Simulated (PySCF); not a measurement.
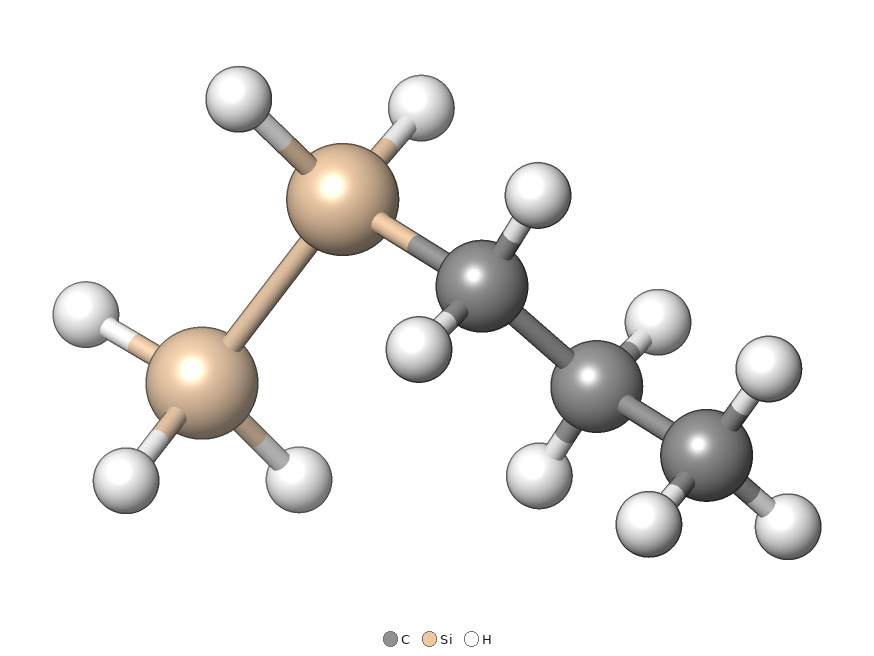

The computed structure is the end point of a PBE0-D3(BJ)/def2-SVP optimisation. No frequency run is at hand to confirm it as a minimum. Level of theory: PBE0/6-31+G*, gas phase (PySCF 2.14.0). Excitations: vertical, linear response.

Computed properties:

The species is C3H12Si2 (`CCC[SiH2][SiH3]`).
- dipole moment: 1.02 D
- HOMO energy (Kohn–Sham orbital): −7.97 eV
- LUMO energy (Kohn–Sham orbital): 0.01 eV
- HOMO–LUMO gap: 7.98 eV
- mean static polarisability: 90.8 bohr³
- lowest vertical singlet excitation: 6.92 eV
- its oscillator strength: 0.039
- brightest of the 10 lowest singlets: 7.57 eV
- its oscillator strength: 0.28

Timing: the TDDFT PBE0/6-31+G* run behind this (17 atoms in its input) took 26 s of wall time on one thread of Arm Neoverse N1, with a peak memory of 0.6 GiB. The host was shared with other jobs.
